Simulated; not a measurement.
Ge3Si: Wannier-function calculation

The run: Wannier-function calculation of Ge3Si (P-4m2, 4 atoms in the cell). Method and program: maximally localised Wannier functions of PBE bands, plane waves, PAW, no spin polarisation.

The structure was built on a prototype by a generator. The geometry comes from this level: r2SCAN. It belongs to a series of runs on one base structure; here: anion p. Figures and captions count atoms from 1; the log counts them from 0 in places.

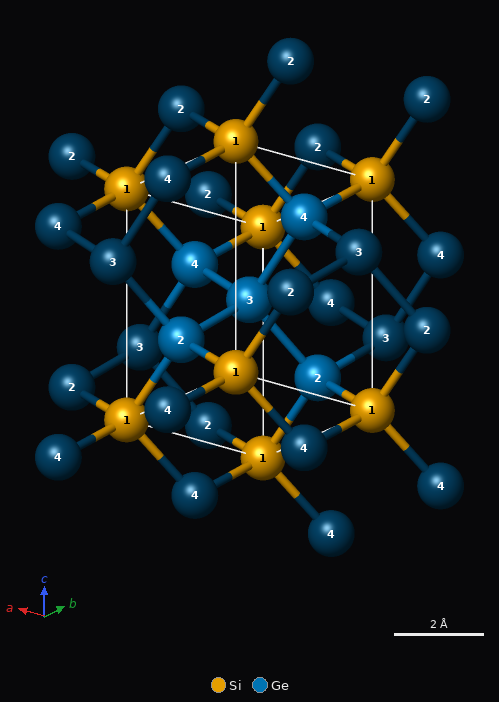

**Figure 1.** The input geometry (ball-and-stick view of the cell of the calculation, seen at an oblique angle; neighbours outside the cell are drawn fainter; atoms are numbered from 1 in the order of the input). Near neighbours in the crystal (not all of them lie inside the picture): Si has 4 Ge at 2.41 Å; Ge has 2 Ge at 2.45 Å and 2 Si at 2.41 Å; Ge has 4 Ge at 2.45 Å.

## Input
```yaml
crystal:
  lattice:
    - [3.9699077041, 0.0, 0.0]
    - [0.0, 3.9699077041, 0.0]
    - [0.0, 0.0, 5.5939547075]
  atoms:
    - { symbol: Si, position: [0.0, 0.0, 0.0] }
    - { symbol: Ge, position: [0.0, 0.5, 0.2442925744] }
    - { symbol: Ge, position: [0.5, 0.5, 0.5] }
    - { symbol: Ge, position: [0.5, 0.0, 0.7557074256] }
kpoints:
  mp_grid: { grid: [6, 6, 4] }
  band_path:
    path:
      - [[0.0, 0.0, 0.0], [0.0, 0.5, 0.0], [0.5, 0.5, 1.219311621613e-34], [0.0, 0.0, 0.0], [-1.654482328625e-51, 0.0, 0.5], [-1.654482328625e-51, 0.5, 0.5], [0.5, 0.5, 0.5], [-1.654482328625e-51, 0.0, 0.5]]
      - [[0.0, 0.5, 0.0], [-1.654482328625e-51, 0.5, 0.5]]
      - [[0.5, 0.5, 1.219311621613e-34], [0.5, 0.5, 0.5]]
    npoints: 10
hamiltonian:
  xc: pbe
scf:
  occupations: { method: fixed }
  n_extra_bands: 6
output:
  forces: false
  stress: false
  eigenvalues: true
  wannier:
    kmesh: [4, 4, 4]
    projections: [{ species: Ge, l: p, shell: 4 }]
    minimise: true
    write_hr: true
    conv_tol: 1.0e-08
    max_iter: 3000
  write_density: true
  write_potential: true
  elf: true
  volumetric_format: npy
```

## File wannier.win
```
! dft wannier90 interface
! projections by site (counted from 0) and shell: 1 4P, 2 4P, 3 4P
! states of the run's bands (counted from 1): combinations of 16-31
! their least projectability: 0.5062
num_bands = 9
num_wann  = 9
num_iter  = 2000
conv_tol = 1e-8
conv_window = 5
guiding_centres = true
write_hr = true

begin unit_cell_cart
Ang
             3.9699077041                      0.0                      0.0
                      0.0             3.9699077041                      0.0
                      0.0                      0.0             5.5939547075
end unit_cell_cart

begin atoms_frac
Si                       0.0                      0.0                      0.0
Ge                       0.0                      0.5             0.2442925744
Ge                       0.5                      0.5                      0.5
Ge                       0.5                      0.0             0.7557074256
end atoms_frac

mp_grid = 4 4 4
```

Run on 4 threads of Arm Neoverse V1, 24 GiB of memory available, shared host.

Launched with:
```bash
dft run input.yaml --threads 4 --pin off --max-ram 3686MiB --backend cpu --events-out ev --progress --plain --runs-dir out
```

## Log
```
scf.n_extra_bands = 6 over 23 filled bands (N_el = 46.0): the run solves 29 bands
Engine: dft, aarch64-unknown-linux-gnu
Pseudopotentials: kind: paw
Pseudopotential: Si, paw, valence charge 4, recommended cutoff 420 eV (normal), Si.paw
Pseudopotential: Ge, paw, valence charge 14, recommended cutoff 420 eV (normal), Ge.paw
Functional definition: PBE
  parameter kappa = 0.804
  parameter beta = 0.06672455060314922
  exchange = pbe_x(kappa = kappa, mu = beta*pi^2/3)
  correlation = pbe_c(beta = beta)
Crystal: 4 atoms, lattice volume = 88.162 Å³
Basis set: ecut = 420 eV, 1715 PW (Γ)
Bands: 29, of which v1, the nominal top of the filled ones, is band 23 counted from 1 (22 counted from 0)
Symmetry: 8 space group operations
Space group: P-4m2 (ITA 115), of the structure as read, at distance tolerance 4.5e-5 Å
k-points: 30 of 144 (time reversal used)
Non-local potential: Si, projectors of the file, l = 0: 2, l = 1: 2, l = 2: 2
Non-local potential: Ge, projectors of the file, l = 0: 2, l = 1: 2, l = 2: 3, l = 3: 1
PAW form: soft (Blöchl's): semilocal exchange-correlation on the pseudo side does not see the compensation charge
PAW one-centre angular grid: Si, 110 points (default); XC on 64 Gauss nodes
PAW one-centre angular grid: Ge, 590 points (default); XC on 64 Gauss nodes
Initial density: superposition of atomic densities (neutral atoms: chi_scale 0, normalization atom), corrected by the library's trained network
Initial wavefunctions: pseudopotential atomic-orbital guess
Functional: x = pbe(κ = 0.804, μ = 0.2195149727645171), c = pbe(β = 0.06672455060314922)
SCF iter   1: F=—  HF=-13520.644648 eV  |F-HF|=—  |Δ(HF+E_count)|=         —  Δρ=1.15e-3  dr2=1.10e-3  ethr=1.77e-3  ⟨swp⟩=4.6  Hψ=3187  notcnv=0  defer=112
preconditioner: auto → Resta (q_TF=auto, 2.448 Å⁻¹)  ε∞=2.6  [insulator: Δε(μ)=0.287 eV  Ē_g=21.337 eV  n_scr=20 (ndim 8)  ℏωp=26.8 eV  f_vac=0.032  ε∞_Penn≈2.6]
SCF iter   2: F=—  HF=-13520.643499 eV  |F-HF|=—  |Δ(HF+E_count)|=   1.15e-3  Δρ=8.04e-4  dr2=4.74e-4  ethr=2.40e-6  ⟨swp⟩=2.0  Hψ=1862  notcnv=0  defer=118
SCF iter   3: F=—  HF=-13520.643427 eV  |F-HF|=—  |Δ(HF+E_count)|=   7.13e-5  Δρ=3.88e-4  dr2=1.43e-4  ethr=1.03e-6  ⟨swp⟩=2.0  Hψ=1348  notcnv=0  defer=116
SCF iter   4: F=—  HF=-13520.643484 eV  |F-HF|=—  |Δ(HF+E_count)|=   5.62e-5  Δρ=1.83e-4  dr2=3.37e-5  ethr=3.11e-7  ⟨swp⟩=2.0  Hψ=1041  notcnv=0  defer=69
SCF iter   5: F=—  HF=-13520.643495 eV  |F-HF|=—  |Δ(HF+E_count)|=   1.15e-5  Δρ=9.96e-5  dr2=5.61e-6  ethr=7.32e-8  ⟨swp⟩=2.0  Hψ=1053  notcnv=0  defer=53
SCF iter   6: F=—  HF=-13520.643493 eV  |F-HF|=—  |Δ(HF+E_count)|=   1.70e-6  Δρ=1.83e-5  dr2=2.07e-7  ethr=1.22e-8  ⟨swp⟩=2.0  Hψ=1502  notcnv=0  defer=53
SCF iter   7: F=-13520.643493 eV  HF=-13520.643493 eV  |F-HF|=4.44e-8  |Δ(HF+E_count)|=   2.14e-8  Δρ=5.04e-6  dr2=1.74e-8  ethr=2.17e-10  ⟨swp⟩=8.1  Hψ=3704  notcnv=0
SCF 1 converged in 7 iterations: F = -13520.643493 eV  dr2 = 1.74e-8
  greatest PAW one-centre occupation: 0.998 electrons in one spin orbital (limit 2), on the Ge atom at site 2 (counted from 0), in its partial waves of l = 2
```

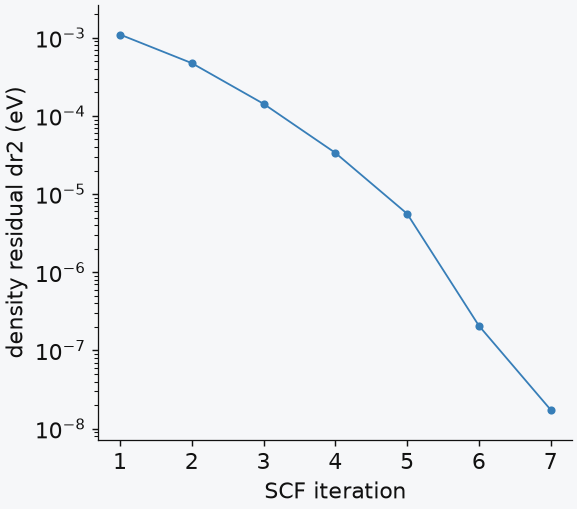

**Figure 2.** Convergence of the self-consistent field: density residual dr2 against the SCF iteration. The residual falls at every step.

```
NSCF: frozen V_eff on 93 k-points
NSCF: frozen V_eff on 21 k-points
the Wannier pass solved 21 of the 64 points of its mesh, and has the states at the others by symmetry: states obtained by the crystal's operations at points that were solved too leave a residual of 2.39e-13 eV (read by the count's bands and the next), within 8.33e-6 eV
NSCF: frozen V_eff on 21 k-points
the Wannier pass solved 21 of the 64 points of its mesh, and has the states at the others by symmetry: states obtained by the crystal's operations at points that were solved too leave a residual of 2.64e-13 eV (read by the count's bands and the next), within 8.33e-6 eV
SCF converged after 7 iterations
Free energy (F): -13520.643493 eV
Harris-Foulkes:  -13520.643493 eV  (|F-HF|=4.44e-8)
Internal energy: -13520.643493 eV  (E = F + TS)
E sigma→0 (E₀):  -13520.643493 eV
Fermi energy:    8.007457 eV
--- Per-component energies (eV) ---
  E_band       = -454.683759
  E_kinetic    = 374.909818
  E_local      = -7829.311595  (includes V_loc(G=0)·N_el)
  E_nonlocal   = 1282.308091
  E_hartree    = 3450.453857
  E_xc         = -281.970146
  E_vxc        = -240.709589  (∫ρ·V_xc dr)
  E_paw        = -6573.142159  (= ΣΔE_a)
  E_vpaw       = -942.799523  (= ΣTr[D̂ρ^β])
  E_aug_tail   = 0.000969  (compensation charges beyond the density's cutoff)
  E_ewald      = -3943.892328
  E_smearing   = -0.000000  (= −TS)
  E_closure    = 0.000000  (closes the sum)
  Σ components = -13520.643493   (vs F -13520.643493, Δ=0.00e0)
--- Band table (eV; the first three rows and the last of 30) ---
  k-point 0: bands = ["-16.6678", "-16.6678", "-16.6198", "-16.6049", "-16.5725", "-16.4896", "-16.4878", "-16.4878", "-16.4863", "-16.4648", "-16.4083", "-16.4034", "-16.3998", "-16.3610", "-16.3610", "-4.5617", "-0.7994", "-0.3913", "4.9630", "4.9630", "7.9725", "8.0075", "8.0075", "8.6702", "8.6925", "8.9589", "10.5476", "10.5476", "10.5898"]
  k-point 1: bands = ["-16.6680", "-16.6680", "-16.6201", "-16.6048", "-16.5720", "-16.4903", "-16.4869", "-16.4869", "-16.4852", "-16.4661", "-16.4075", "-16.4037", "-16.3996", "-16.3619", "-16.3619", "-4.3052", "-2.2750", "1.4085", "5.2214", "5.2214", "5.9686", "7.1508", "7.1508", "8.5400", "9.5296", "10.0304", "10.6950", "11.7239", "11.7239"]
  k-point 2: bands = ["-16.6681", "-16.6681", "-16.6203", "-16.6048", "-16.5715", "-16.4899", "-16.4860", "-16.4860", "-16.4851", "-16.4673", "-16.4067", "-16.4037", "-16.3997", "-16.3628", "-16.3628", "-3.6552", "-3.4017", "3.3443", "3.9191", "5.8517", "5.8517", "6.1354", "6.1354", "8.8243", "9.2189", "10.8579", "10.9998", "13.6217", "13.6217"]
  k-point 29: bands = ["-16.6804", "-16.6438", "-16.6438", "-16.5707", "-16.5429", "-16.4931", "-16.4761", "-16.4744", "-16.4744", "-16.4677", "-16.4677", "-16.4301", "-16.3773", "-16.3773", "-16.3440", "-0.7211", "-0.7211", "-0.6211", "0.0662", "4.0810", "4.1337", "4.1475", "4.1475", "12.3075", "12.3075", "12.5232", "12.5641", "12.7030", "12.7030"]
Wannier search: line search 1 of at most 3000: gauge-dependent spread (as the search counts it) 9.1600659 Å², largest recent change 1.4e0 Å² and fall left 3.9e-2 Å² against conv_tol 1.0e-8 Å², 0 stops escaped
WARN: [file] a band of the set crosses the run's gap, since the projections lie in filled bands at some points and in empty ones at others. For the bands on one side, type output.wannier.disentanglement.window
```

## File rho_z.tsv
```
# z_ang	rho[e/angstrom^3]
# format = dft-planar-average/11
# lattice	3.969907704	0.000000000	0.000000000
# lattice	0.000000000	3.969907704	0.000000000
# lattice	0.000000000	0.000000000	5.593954708
# sites	4
# site	14	0.000000000	0.000000000	0.000000000
# site	32	0.000000000	1.984953852	1.366561597
# site	32	1.984953852	1.984953852	2.796977354
# site	32	1.984953852	0.000000000	4.227393111
0.000000	1.708227e-1
0.139849	1.741878e-1
0.279698	1.841022e-1
0.419547	1.983479e-1
0.559395	2.165828e-1
0.699244	2.443050e-1
0.839093	3.032924e-1
0.978942	4.519277e-1
1.118791	7.559960e-1
1.258640	1.119992e0
1.398489	1.229094e0
1.538338	9.619115e-1
1.678186	5.942359e-1
1.818035	3.659173e-1
1.957884	2.751517e-1
2.097733	2.563374e-1
2.237582	2.871592e-1
2.377431	4.024538e-1
2.517280	6.682664e-1
2.657128	1.042307e0
2.796977	1.236791e0
2.936826	1.042307e0
3.076675	6.682664e-1
3.216524	4.024538e-1
3.356373	2.871592e-1
3.496222	2.563374e-1
3.636071	2.751517e-1
3.775919	3.659173e-1
3.915768	5.942359e-1
4.055617	9.619115e-1
4.195466	1.229094e0
4.335315	1.119992e0
4.475164	7.559960e-1
4.615013	4.519277e-1
4.754862	3.032924e-1
4.894710	2.443050e-1
5.034559	2.165828e-1
5.174408	1.983479e-1
5.314257	1.841022e-1
5.454106	1.741878e-1
```

## File v_z.tsv
```
# z_ang	v_es[eV]	v_tot[eV]
# format = dft-planar-average/11
# xc	pbe
# density_cutoff_ev	1680
# datasets	Si=:simpson_from_first_knot:soft	Ge=:simpson_from_first_knot:soft
# lattice	3.969907704	0.000000000	0.000000000
# lattice	0.000000000	3.969907704	0.000000000
# lattice	0.000000000	0.000000000	5.593954708
# sites	4
# site	14	0.000000000	0.000000000	0.000000000
# site	32	0.000000000	1.984953852	1.366561597
# site	32	1.984953852	1.984953852	2.796977354
# site	32	1.984953852	0.000000000	4.227393111
0.000000	2.107303e0	-7.225380e0
0.139849	2.303711e0	-7.004303e0
0.279698	2.838063e0	-6.399497e0
0.419547	3.526982e0	-5.610088e0
0.559395	4.070729e0	-4.996576e0
0.699244	4.334556e0	-4.789208e0
0.839093	4.273305e0	-5.012953e0
0.978942	3.960010e0	-5.492162e0
1.118791	3.609795e0	-5.958889e0
1.258640	3.365292e0	-6.252336e0
1.398489	3.330561e0	-6.284899e0
1.538338	3.532318e0	-6.032301e0
1.678186	3.912067e0	-5.547509e0
1.818035	4.326393e0	-4.990687e0
1.957884	4.569333e0	-4.617230e0
2.097733	4.617437e0	-4.521058e0
2.237582	4.538384e0	-4.654927e0
2.377431	4.248466e0	-5.067532e0
2.517280	3.831859e0	-5.605814e0
2.657128	3.498468e0	-6.012212e0
2.796977	3.372194e0	-6.161380e0
2.936826	3.498468e0	-6.012212e0
3.076675	3.831859e0	-5.605814e0
3.216524	4.248466e0	-5.067532e0
3.356373	4.538384e0	-4.654927e0
3.496222	4.617437e0	-4.521058e0
3.636071	4.569333e0	-4.617230e0
3.775919	4.326393e0	-4.990687e0
3.915768	3.912067e0	-5.547509e0
4.055617	3.532318e0	-6.032301e0
4.195466	3.330561e0	-6.284899e0
4.335315	3.365292e0	-6.252336e0
4.475164	3.609795e0	-5.958889e0
4.615013	3.960010e0	-5.492162e0
4.754862	4.273305e0	-5.012953e0
4.894710	4.334556e0	-4.789208e0
5.034559	4.070729e0	-4.996576e0
5.174408	3.526982e0	-5.610088e0
5.314257	2.838063e0	-6.399497e0
5.454106	2.303711e0	-7.004303e0
```

## File wannier.spreads.toml
```
omega_i_ang2 = 27.646432827587454
omega_d_ang2 = 0.48772173405896707
omega_od_ang2 = 7.593955407162178
omega_total_ang2 = 35.728109968808596
least_projectability = 0.5061809736581757
b_vectors_match_mmn = true
n_iter = 30
converged = true
rejected_fitted_steps = 0

[[wannier]]
r = [-0.000000002562646037966328, 1.3774982007277834, 0.8940759021687226]
spread = 3.300645215585152

[[wannier]]
r = [2.5924095276329746, 0.00000001773834186664561, 4.699878810361769]
spread = 3.300645257626268

[[wannier]]
r = [1.3774981732532494, 0.00000001836344254552519, 4.699878811923595]
spread = 3.3006453558096034

[[wannier]]
r = [-0.0000000022212594756190075, 2.5924095433338934, 0.8940758964797466]
spread = 3.300645392232707

[[wannier]]
r = [1.984953826478904, 1.9849538688573227, 2.6490093320299937]
spread = 3.8810300888029694

[[wannier]]
r = [1.9849538440932464, 1.9849521213436874, 2.944945369057503]
spread = 3.8810301462490955

[[wannier]]
r = [1.9849537746923558, -0.00000008065351775064757, 4.087276981035132]
spread = 4.902606192599482

[[wannier]]
r = [0.00000009531673308211851, 1.9849540448444891, 1.5066777172810577]
spread = 4.902606240263677

[[wannier]]
r = [1.9849540245426687, 1.984954946788751, 2.796977363819221]
spread = 4.958256079639606

[[curvature_check]]
after_line_search = 12
omega_tilde_before_ang2 = 9.037419053322111
krylov_steps = 33
lowest_ritz_value_ang2 = -1.8660881547306658
residual_ang2 = 1.1400098520055101e-8
settled = true
first_negative_step = 4
curvature_along_ang2 = -1.8660881545787884
angle_rad = 0.9955511867807183
omega_tilde_after_ang2 = 8.318627294455734
outcome = "escaped"

[[curvature_check]]
after_line_search = 30
omega_tilde_before_ang2 = 8.081677141221146
krylov_steps = 47
lowest_ritz_value_ang2 = 0.05732409145906608
residual_ang2 = 5.348363387437271e-10
settled = true
outcome = "no-negative-curvature"
```

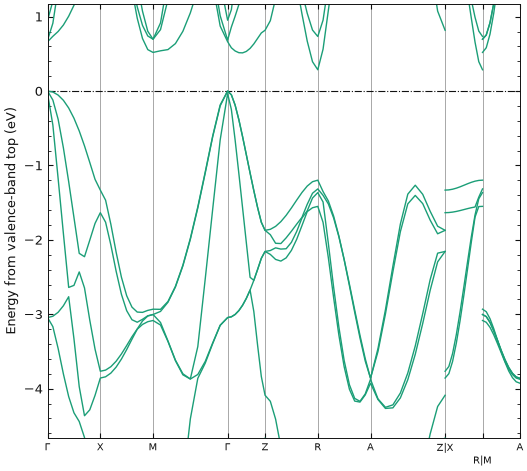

**Figure 3.** Band structure along Γ–X–M–Γ–Z–R–A–Z|X–R|M–A, with energies from the valence-band top. There is a gap of 0.29 eV on this path, indirect, from Γ to R.

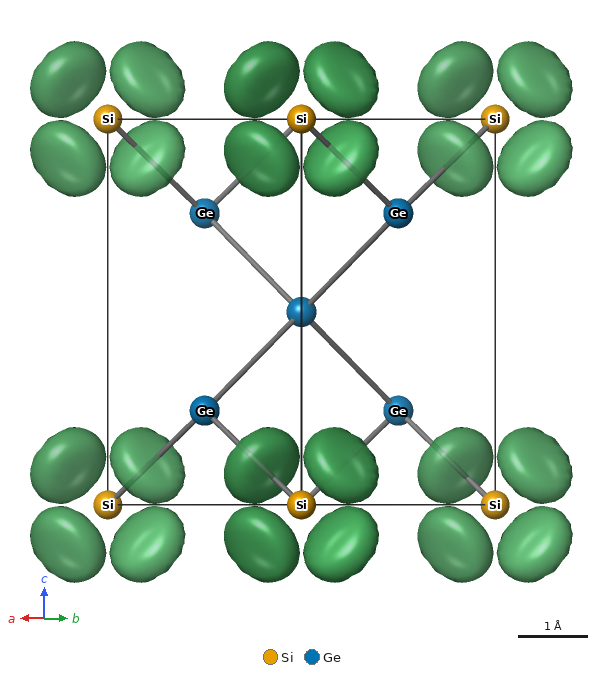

**Figure 4.** Isosurface of the electron localisation function at 0.8 (green), seen along [110]. Core shells and regions of very low density are left out. Sticks mark near contacts. The outline is the cell set on symmetry axes. Profiles from the grid: Si–Ge (2.41 Å): the ELF peaks at about 0.95 between the atoms, as expected for localised, shared-pair bonding. Ge–Ge (2.45 Å): the ELF peaks at about 0.75 between the atoms, as expected for localised, shared-pair bonding. In a PAW calculation such maps are meaningful between the atoms, not at the nuclei.

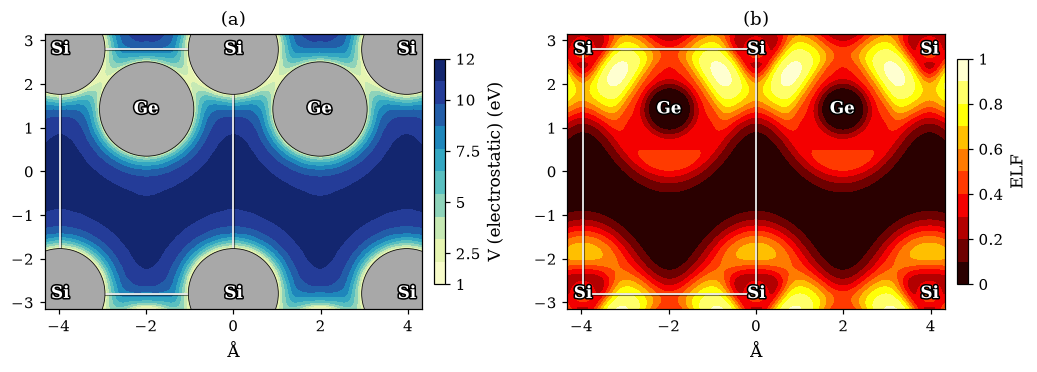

**Figure 5.** (a) electrostatic potential energy of an electron; (b) electron localisation function on the (010) plane of the conventional cell. Grey discs, where drawn, cover atomic cores. Si–Ge (2.41 Å): the ELF peaks at about 0.95 between the atoms (a covalent bond). Outside the cores the potential energy rises away from the atoms and is highest about 2.4 Å from the nearest atoms; outside the discs it spans about 10 eV, and its zero is arbitrary.

## Summary

- outcome: converged
- space group (tolerance 0.01 Å): P-4m2 (115)
- electrons treated: 46
- free energy: −13520.6435 eV
- total spread of the Wannier functions: 35.728 Å²
- Fermi energy: 8.007 eV
- gap on the k-point mesh: 0.29 eV
- wall time: 7 s (CPU time 27 s)
- peak memory: 0.42 GiB
